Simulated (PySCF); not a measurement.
## Run report: C₄H₆SSi, excited-state calculation

C₄H₆SSi, SMILES [SiH3]c1cccs1, computed with TDDFT HSE06/6-311+G(2d,p), vertical, gas phase, core orbitals frozen in the response (PySCF 2.14.0).

The geometry comes from this level: GFN2-xTB. It belongs to a series of runs on one base structure; here: HSE06/6-311+G(2d,p); 12 states.

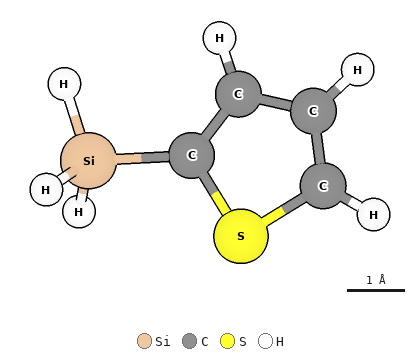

The input geometry (ball-and-stick view, seen at a tilt). Bond lengths as drawn: C–C 1.36 to 1.41 Å, C–H 1.07 to 1.08 Å, C–S 1.72 to 1.74 Å, C–Si 1.87 Å and H–Si 1.46 Å.

Summary:

- outcome: converged
- total energy: −843.360975 hartree
- HOMO: −6.55 eV
- LUMO: −1.17 eV
- dipole moment: 0.82 D
- mean polarisability: 88.72 a.u.
- lowest excitation: 5.45 eV
- hardware: 1 CPU thread, shared host
- wall time: 52 s
- peak memory: 0.97 GiB

Notes:

Settings chosen away from the usual ones: HSE06/6-311+G(2d,p); 12 states.

Input file:
```
{"job": {"kind": "uv", "xc": "HSE06", "basis": "6-311+G(2d,p)", "nstates": 12, "ntriplets": 0, "tda": false}, "charge": 0, "multiplicity": 1}
Si     2.228196    -0.006321    -0.254954
C      0.357148    -0.054668    -0.159630
C     -0.467893     0.361673     0.844168
C     -1.839706     0.172081     0.574530
C     -2.052270    -0.390594    -0.642258
S     -0.580587    -0.696588    -1.473087
H      2.628183     0.809859    -1.403252
H      2.733490    -1.371811    -0.411682
H      2.704273     0.584724     0.995762
H     -0.097547     0.794482     1.756946
H     -2.628198     0.443323     1.253950
H     -2.983890    -0.646846    -1.106520
```

The first line tells a small driver script what to run in PySCF; the rest is the geometry in Å.

Run as:
```bash
OMP_NUM_THREADS=1 python <driver script> task.json out
```

What the program printed:
```
coarse grid: 11312 points
cycle   1  E = -843.3201352043  dE =  8.410e-01  |g| = 4.080e-01  |ddm| = 3.732e+00
cycle   2  E = -843.2548105292  dE =  6.532e-02  |g| = 6.085e-01  |ddm| = 1.056e+00
cycle   3  E = -843.3538514388  dE = -9.904e-02  |g| = 1.161e-01  |ddm| = 9.067e-01
cycle   4  E = -843.3572750939  dE = -3.424e-03  |g| = 5.601e-02  |ddm| = 2.175e-01
cycle   5  E = -843.3581269668  dE = -8.519e-04  |g| = 1.152e-02  |ddm| = 6.278e-02
cycle   6  E = -843.3581519945  dE = -2.503e-05  |g| = 5.195e-03  |ddm| = 2.062e-02
cycle   7  E = -843.3581577549  dE = -5.760e-06  |g| = 1.888e-03  |ddm| = 6.994e-03
final grid: 100736 points
cycle   8  E = -843.3609646624  dE = -4.199e-05  |g| = 8.569e-03  |ddm| = 1.460e-01
cycle   9  E = -843.3609382979  dE =  2.636e-05  |g| = 1.197e-02  |ddm| = 1.946e-02
cycle  10  E = -843.3609713177  dE = -3.302e-05  |g| = 3.616e-03  |ddm| = 1.703e-02
cycle  11  E = -843.3609746312  dE = -3.314e-06  |g| = 9.267e-04  |ddm| = 4.444e-03
cycle  12  E = -843.3609748650  dE = -2.337e-07  |g| = 1.082e-04  |ddm| = 1.019e-03
cycle  13  E = -843.3609748517  dE =  1.325e-08  |g| = 5.670e-05  |ddm| = 2.360e-04
cycle  14  E = -843.3609748525  dE = -7.799e-10  |g| = 2.251e-05  |ddm| = 7.722e-05
```

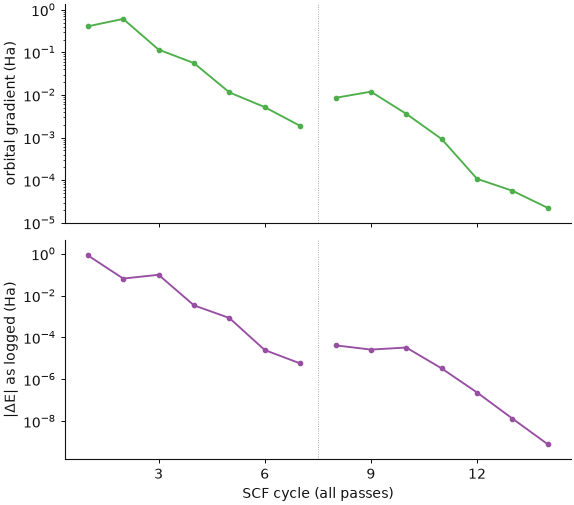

Convergence of the self-consistent field: orbital gradient and size of the energy change against the SCF cycle. The dotted line marks the change from a coarse to the final integration grid. The first 7 cycles use a coarse grid, the final grid takes over at cycle 8, and the field converges after 14 cycles in all.

```
converged SCF energy = -843.3609748525

Static polarisability (au): isotropic 88.722, principal 62.145 93.146 110.875

Singlet excitations
state   eV       nm        f      main configurations
  1   5.4527    227.4   0.15968   H->L 0.90
  2   5.6682    218.7   0.09179   H-1->L 0.81
  3   5.8170    213.1   0.00139   H->L+1 0.74, H->L+2 0.23
  4   6.0467    205.0   0.00154   H->L+2 0.63, H->L+1 0.21
  5   6.0783    204.0   0.00062   H-1->L+1 0.48, H-1->L+2 0.34, H->L+2 0.10
  6   6.4513    192.2   0.00000   H-1->L+2 0.56, H-1->L+1 0.40
  7   6.4744    191.5   0.00091   H->L+3 0.65, H->L+4 0.24
  8   6.6051    187.7   0.00000   H->L+4 0.63, H->L+3 0.29
  9   6.8114    182.0   0.01293   H->L+7 0.63, H->L+5 0.25
 10   6.9220    179.1   0.00054   H->L+5 0.53, H-1->L+3 0.18, H->L+7 0.17
 11   6.9480    178.4   0.00450   H-1->L+3 0.61, H->L+5 0.19, H-1->L+4 0.11
 12   7.0321    176.3   0.05140   H->L+6 0.77, H->L+8 0.16
```

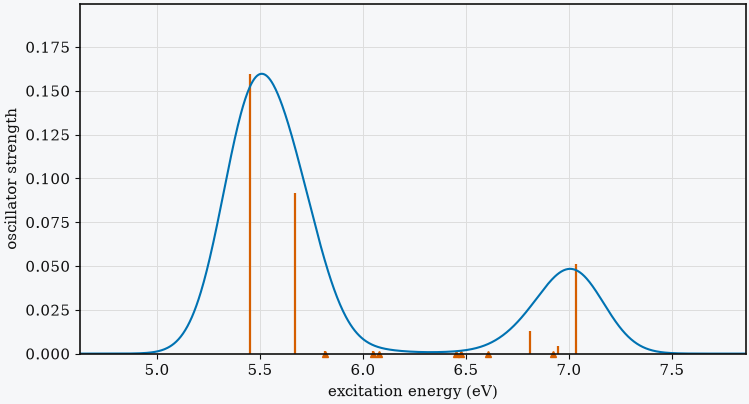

Computed excitations as sticks (degenerate states added up, dark ones marked on the axis), with a Gaussian envelope of 0.35 eV full width at half maximum, scaled to the tallest. Of the 12 states the lowest lies at 5.45 eV (f = 0.160); the strongest line is at 5.45 eV, or 227 nm (f = 0.160).

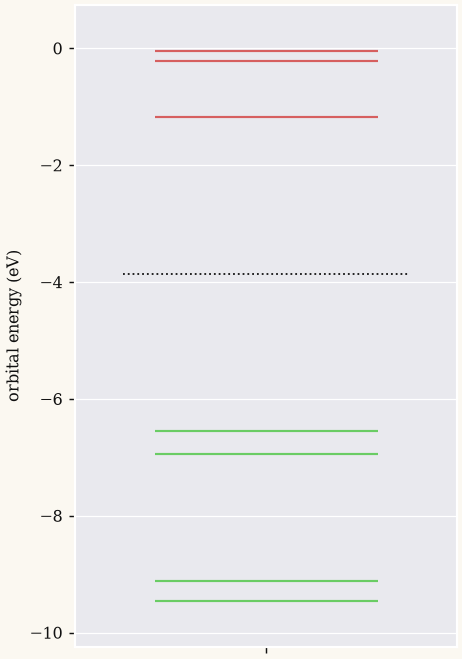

Orbital energies near the frontier; the dotted line parts filled from empty levels, and levels within 0.02 eV of each other stand side by side. Highest filled −6.55 eV, lowest empty −1.17 eV, 5.38 eV apart.

Hardware used: one thread of Arm Neoverse V1. The machine was shared with other jobs.
